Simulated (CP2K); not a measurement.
# Near-edge X-ray absorption of 2-mercaptopyridine by TDDFT, part 2 of 2

Aim: the absorption lines of gas-phase 2-mercaptopyridine (S L₂,₃ edge), atom by atom, and how they depend on functional, basis and the core-level correction.

CP2K 2026.2; core excitations of 2-mercaptopyridine by linear-response TDDFT with core-valence separation.

So far. Step 2 (Geometry): The optimisation converged. Bond lengths (Å): S1–C2 1.771, C2–C3 1.408, C2–N7 1.343, C3–C4 1.391, C4–C5 1.399, C5–C6 1.395, C6–N7 1.346, S–H 1.352, C–H 1.089 to 1.093. Step 4 (GW2X correction, S L₂,₃ edge): The lowest line over the strength cut lies at 166.92 eV, against 163.49 eV (PBEh(45%), aug-cc-pVDZ).

## Step 5: Another functional, S L₂,₃ edge

Level of this step: core excitations by linear-response TDDFT with core-valence separation, all-electron GAPW, BHandHLYP, spin-orbit coupling (CP2K).

Changed: functional from PBEh(45%) to BHandHLYP.

Input file run.inp:

```
&GLOBAL
  PROJECT mol
  RUN_TYPE ENERGY
  PRINT_LEVEL LOW
  PREFERRED_DIAG_LIBRARY SCALAPACK
&END GLOBAL
&FORCE_EVAL
  &DFT
    BASIS_SET_FILE_NAME EMSL_BASIS_SETS
    POTENTIAL_FILE_NAME POTENTIAL
    AUTO_BASIS RI_XAS MEDIUM
    CHARGE 0
    &MGRID
      CUTOFF 300
      REL_CUTOFF 50
      NGRIDS 5
    &END MGRID
    &QS
      METHOD GAPW
    &END QS
    &POISSON
      PERIODIC NONE
      PSOLVER WAVELET
    &END POISSON
    &SCF
      SCF_GUESS ATOMIC
      EPS_SCF 1.0E-07
      MAX_SCF 60
    &END SCF
    &RELATIVISTIC
      METHOD ZORA
      ZORA_TYPE MP
      TRANSFORMATION ATOM
    &END RELATIVISTIC
    &XC
      &XC_FUNCTIONAL
        &HYB_GGA_XC_BHANDHLYP
        &END HYB_GGA_XC_BHANDHLYP
      &END XC_FUNCTIONAL
      &HF
        FRACTION 0.5
        &MEMORY
          MAX_MEMORY 4800
        &END MEMORY
      &END HF
    &END XC
    &XAS_TDP
      &DONOR_STATES
        DEFINE_EXCITED BY_INDEX
        ATOM_LIST 1
        STATE_TYPES 2p
        N_SEARCH 11
        LOCALIZE
      &END DONOR_STATES
      TAMM_DANCOFF T
      N_EXCITED 16
      EXCITATIONS RCS_SINGLET
      EXCITATIONS RCS_TRIPLET
      SOC
      GRID S 150 200
      &KERNEL
        RI_REGION 3
        &XC_FUNCTIONAL
          &HYB_GGA_XC_BHANDHLYP
          &END HYB_GGA_XC_BHANDHLYP
        &END XC_FUNCTIONAL
        &EXACT_EXCHANGE
          FRACTION 0.5
        &END EXACT_EXCHANGE
      &END KERNEL
    &END XAS_TDP
    &LOCALIZE
    &END LOCALIZE
  &END DFT
  &SUBSYS
    &CELL
      ABC 14 14 14
      PERIODIC NONE
    &END CELL
    &TOPOLOGY
      &CENTER_COORDINATES
      &END CENTER_COORDINATES
    &END TOPOLOGY
    &COORD
      S     2.829287    0.138714   -0.600431
      C     1.103797    0.012752   -0.221268
      C     0.290783    1.150539   -0.381442
      C    -1.062925    1.037255   -0.081323
      C    -1.563386   -0.190189    0.365774
      C    -0.672006   -1.256203    0.489977
      N     0.641102   -1.173329    0.206755
      H     3.073994   -1.153694   -0.289708
      H     0.714271    2.090767   -0.733082
      H    -1.721594    1.897921   -0.197331
      H    -2.616564   -0.319660    0.609329
      H    -1.016760   -2.234873    0.832749
    &END COORD
    &KIND S
      BASIS_SET aug-cc-pVDZ
      POTENTIAL ALL
    &END KIND
    &KIND C
      BASIS_SET aug-cc-pVDZ
      POTENTIAL ALL
    &END KIND
    &KIND N
      BASIS_SET aug-cc-pVDZ
      POTENTIAL ALL
    &END KIND
    &KIND H
      BASIS_SET aug-cc-pVDZ
      POTENTIAL ALL
    &END KIND
  &END SUBSYS
&END FORCE_EVAL
```

On the command line:

```
> OMP_NUM_THREADS=2 cp2k.psmp -i run.inp -o run.out
```

Numbers of over 12 decimals in the logs are rounded to 6 here.

The program printed:

```text
 [... SCF ...]
 Total energy:                                              -648.032522
 [...]
  # Start of calculations for donor state of type 2p for atom   1 of kind S
    The following localized MO(s) have been associated with the donor state(s)
    based on the overlap with the components of a minimal STO basis:
                                             Spin   MO index     overlap(sum)
                                                1          9          1.63349
[...]
1        11      1.000
    Calculations done:
    First singlet XAS excitation energy (eV):                164.731903
    First triplet XAS excitation energy (eV):                164.668346
    First SOC XAS excitation energy (eV):                    164.344677
  !===========================================================================!
  !     End of TDDFPT driven X-rays absorption spectroscopy calculations      !
  !===========================================================================!
 ENERGY| Total FORCE_EVAL ( QS ) energy [hartree]           -648.032522
```

Elapsed: 1.8 min, on 2 threads of Arm Neoverse V1, shared host; peak memory 2.5 GiB; 3.2 min of CPU time.

The lowest line over the strength cut lies at 164.34 eV, against 163.49 eV (PBEh(45%), aug-cc-pVDZ).

## Step 6: Another basis, S L₂,₃ edge

Changed: basis from aug-cc-pVDZ to pc-1.

Input file run.inp:

```
&GLOBAL
  PROJECT mol
  RUN_TYPE ENERGY
  PRINT_LEVEL LOW
  PREFERRED_DIAG_LIBRARY SCALAPACK
&END GLOBAL
&FORCE_EVAL
  &DFT
    BASIS_SET_FILE_NAME EMSL_BASIS_SETS
    POTENTIAL_FILE_NAME POTENTIAL
    AUTO_BASIS RI_XAS MEDIUM
    CHARGE 0
    &MGRID
      CUTOFF 300
      REL_CUTOFF 50
      NGRIDS 5
    &END MGRID
    &QS
      METHOD GAPW
    &END QS
    &POISSON
      PERIODIC NONE
      PSOLVER WAVELET
    &END POISSON
    &SCF
      SCF_GUESS ATOMIC
      EPS_SCF 1.0E-07
      MAX_SCF 60
    &END SCF
    &RELATIVISTIC
      METHOD ZORA
      ZORA_TYPE MP
      TRANSFORMATION ATOM
    &END RELATIVISTIC
    &XC
      &XC_FUNCTIONAL
        &HYB_GGA_XC_PBEH
          _BETA 0.45
        &END HYB_GGA_XC_PBEH
      &END XC_FUNCTIONAL
      &HF
        FRACTION 0.45
        &MEMORY
          MAX_MEMORY 4800
        &END MEMORY
      &END HF
    &END XC
    &XAS_TDP
      &DONOR_STATES
        DEFINE_EXCITED BY_INDEX
        ATOM_LIST 1
        STATE_TYPES 2p
        N_SEARCH 11
        LOCALIZE
      &END DONOR_STATES
      TAMM_DANCOFF T
      N_EXCITED 16
      EXCITATIONS RCS_SINGLET
      EXCITATIONS RCS_TRIPLET
      SOC
      GRID S 150 200
      &KERNEL
        RI_REGION 3
        &XC_FUNCTIONAL
          &HYB_GGA_XC_PBEH
            _BETA 0.45
          &END HYB_GGA_XC_PBEH
        &END XC_FUNCTIONAL
        &EXACT_EXCHANGE
          FRACTION 0.45
        &END EXACT_EXCHANGE
      &END KERNEL
    &END XAS_TDP
    &LOCALIZE
    &END LOCALIZE
  &END DFT
  &SUBSYS
    &CELL
      ABC 14 14 14
      PERIODIC NONE
    &END CELL
    &TOPOLOGY
      &CENTER_COORDINATES
      &END CENTER_COORDINATES
    &END TOPOLOGY
    &COORD
      S     2.829287    0.138714   -0.600431
      C     1.103797    0.012752   -0.221268
      C     0.290783    1.150539   -0.381442
      C    -1.062925    1.037255   -0.081323
      C    -1.563386   -0.190189    0.365774
      C    -0.672006   -1.256203    0.489977
      N     0.641102   -1.173329    0.206755
      H     3.073994   -1.153694   -0.289708
      H     0.714271    2.090767   -0.733082
      H    -1.721594    1.897921   -0.197331
      H    -2.616564   -0.319660    0.609329
      H    -1.016760   -2.234873    0.832749
    &END COORD
    &KIND S
      BASIS_SET pc-1
      POTENTIAL ALL
    &END KIND
    &KIND C
      BASIS_SET pc-1
      POTENTIAL ALL
    &END KIND
    &KIND N
      BASIS_SET pc-1
      POTENTIAL ALL
    &END KIND
    &KIND H
      BASIS_SET pc-1
      POTENTIAL ALL
    &END KIND
  &END SUBSYS
&END FORCE_EVAL
```

The program printed:

```text
 [... SCF ...]
 Total energy:                                              -647.731274
 [...]
  # Start of calculations for donor state of type 2p for atom   1 of kind S
    The following localized MO(s) have been associated with the donor state(s)
    based on the overlap with the components of a minimal STO basis:
                                             Spin   MO index     overlap(sum)
                                                1          9          1.62150
[...]
1        11      1.000
    Calculations done:
    First singlet XAS excitation energy (eV):                163.252258
    First triplet XAS excitation energy (eV):                163.051502
    First SOC XAS excitation energy (eV):                    162.686261
  !===========================================================================!
  !     End of TDDFPT driven X-rays absorption spectroscopy calculations      !
  !===========================================================================!
 ENERGY| Total FORCE_EVAL ( QS ) energy [hartree]           -647.731274
```

Run time: 58 s. Hardware: 2 threads; peak memory 1.6 GiB.

The lowest line over the strength cut lies at 162.87 eV, against 163.49 eV (PBEh(45%), aug-cc-pVDZ).

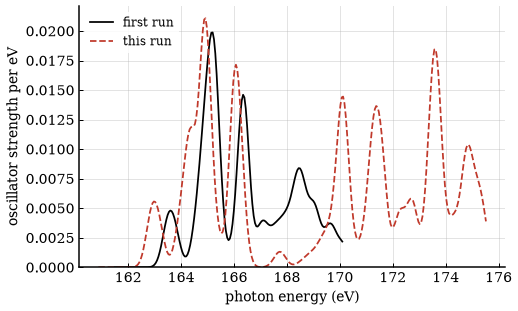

This run beside the first.

## Step 7: A changed run, S L₂,₃ edge

In this try the input is made faulty on purpose, to show what that does.

Input file run.inp:

```
&GLOBAL
  PROJECT mol
  RUN_TYPE ENERGY
  PRINT_LEVEL LOW
  PREFERRED_DIAG_LIBRARY SCALAPACK
&END GLOBAL
&FORCE_EVAL
  &DFT
    BASIS_SET_FILE_NAME EMSL_BASIS_SETS
    POTENTIAL_FILE_NAME POTENTIAL
    AUTO_BASIS RI_XAS MEDIUM
    CHARGE 0
    &MGRID
      CUTOFF 300
      REL_CUTOFF 50
      NGRIDS 5
    &END MGRID
    &QS
      METHOD GAPW
    &END QS
    &POISSON
      PERIODIC NONE
      PSOLVER WAVELET
    &END POISSON
    &SCF
      SCF_GUESS ATOMIC
      EPS_SCF 1.0E-07
      MAX_SCF 60
    &END SCF
    &RELATIVISTIC
      METHOD ZORA
      ZORA_TYPE MP
      TRANSFORMATION ATOM
    &END RELATIVISTIC
    &XC
      &XC_FUNCTIONAL
        &HYB_GGA_XC_PBEH
          _BETA 0.45
        &END HYB_GGA_XC_PBEH
      &END XC_FUNCTIONAL
      &HF
        FRACTION 0.45
        &MEMORY
          MAX_MEMORY 4800
        &END MEMORY
      &END HF
    &END XC
    &XAS_TDP
      &DONOR_STATES
        DEFINE_EXCITED BY_INDEX
        ATOM_LIST 1
        STATE_TYPES 2p
        N_SEARCH 11
        LOCALIZE
      &END DONOR_STATES
      TAMM_DANCOFF T
      N_EXCITED 16
      EXCITATIONS RCS_SINGLET
      EXCITATIONS RCS_TRIPLET
      SOC
      GRID S 150 200
      &KERNEL
        RI_REGION 3
        &XC_FUNCTIONAL
          &HYB_GGA_XC_PBEH
            _BETA 0.45
          &END HYB_GGA_XC_PBEH
        &END XC_FUNCTIONAL
        &EXACT_EXCHANGE
          FRACTION 0.45
        &END EXACT_EXCHANGE
      &END KERNEL
    &END XAS_TDP
    &LOCALIZE
    &END LOCALIZE
  &END DFT
  &SUBSYS
    &CELL
      ABC 14 14 14
      PERIODIC NONE
    &END CELL
    &TOPOLOGY
      &CENTER_COORDINATES
      &END CENTER_COORDINATES
    &END TOPOLOGY
    &COORD
      S     2.829287    0.138714   -0.600431
      C     1.103797    0.012752   -0.221268
      C     0.290783    1.150539   -0.381442
      C    -1.062925    1.037255   -0.081323
      C    -1.563386   -0.190189    0.365774
      C    -0.672006   -1.256203    0.489977
      N     0.641102   -1.173329    0.206755
      H     3.073994   -1.153694   -0.289708
      H     0.714271    2.090767   -0.733082
      H    -1.721594    1.897921   -0.197331
      H    -2.616564   -0.319660    0.609329
      H    -1.016760   -2.234873    0.832749
    &END COORD
    &KIND S
      BASIS_SET 3-21G*
      POTENTIAL ALL
    &END KIND
    &KIND C
      BASIS_SET 3-21G*
      POTENTIAL ALL
    &END KIND
    &KIND N
      BASIS_SET 3-21G*
      POTENTIAL ALL
    &END KIND
    &KIND H
      BASIS_SET 3-21G*
      POTENTIAL ALL
    &END KIND
  &END SUBSYS
&END FORCE_EVAL
```

The program printed:

```text
 [... SCF ...]
 Total energy:                                              -644.331818
 [...]
  # Start of calculations for donor state of type 2p for atom   1 of kind S
    The following localized MO(s) have been associated with the donor state(s)
    based on the overlap with the components of a minimal STO basis:
                                             Spin   MO index     overlap(sum)
                                                1          9          1.61970
[...]
1        11      1.000
    Calculations done:
    First singlet XAS excitation energy (eV):                161.769831
    First triplet XAS excitation energy (eV):                161.586109
    First SOC XAS excitation energy (eV):                    161.263664
  !===========================================================================!
  !     End of TDDFPT driven X-rays absorption spectroscopy calculations      !
  !===========================================================================!
 ENERGY| Total FORCE_EVAL ( QS ) energy [hartree]           -644.331818
```

It took 49 s on 2 threads; peak memory 1.5 GiB.

The input has a fault: the basis is far too small. The lowest line over the strength cut lies at 161.45 eV, against 163.49 eV (PBEh(45%), aug-cc-pVDZ).

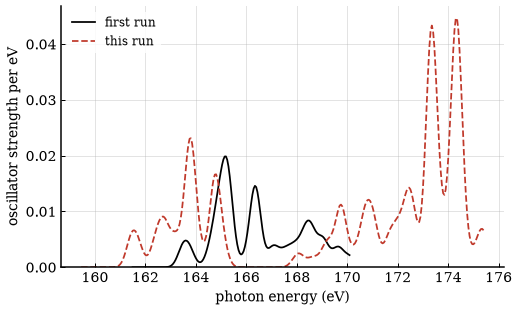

This run beside the first.

## Step 8: The S L₂,₃ edge level by level

| level | exact exchange (%) | S1 (eV) |
| --- | --- | --- |
| PBEh(45%) | 45 | 163.6 |
| BHandHLYP | 50 | 164.4 |
| PBEh(45%) + GW2X | 45 | 167.0 |

First maxima of the broadened partial spectra.

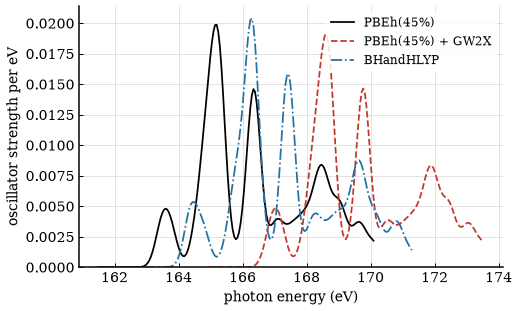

The spectrum at each level.

## Step 9: Summary of results

| Item | Value |
| --- | --- |
| S L₂,₃ edge, leading lines, PBEh(45%) + GW2X | S1 168.31 eV |

Lines are vertical, at one geometry, with no vibrational structure. GW2X ionisation energies and lines can be off by 1 to 2 eV either way, and a good line position may hide errors that cancel. Rydberg lines, and the discretised continuum above threshold, depend on the basis and the box.

[Banner, clock and machine lines of the logs are left out without a mark of their own.]

[Logs are printed without paths, hosts, clocks, repeated set-up lines and the standing remarks that a program may print on its own settings, such as how far it seeks lower states.]

[Hosts, paths, dates, database ids (printed as entryN), source tags and the programs' standing remarks are cut or masked in the printed files.]
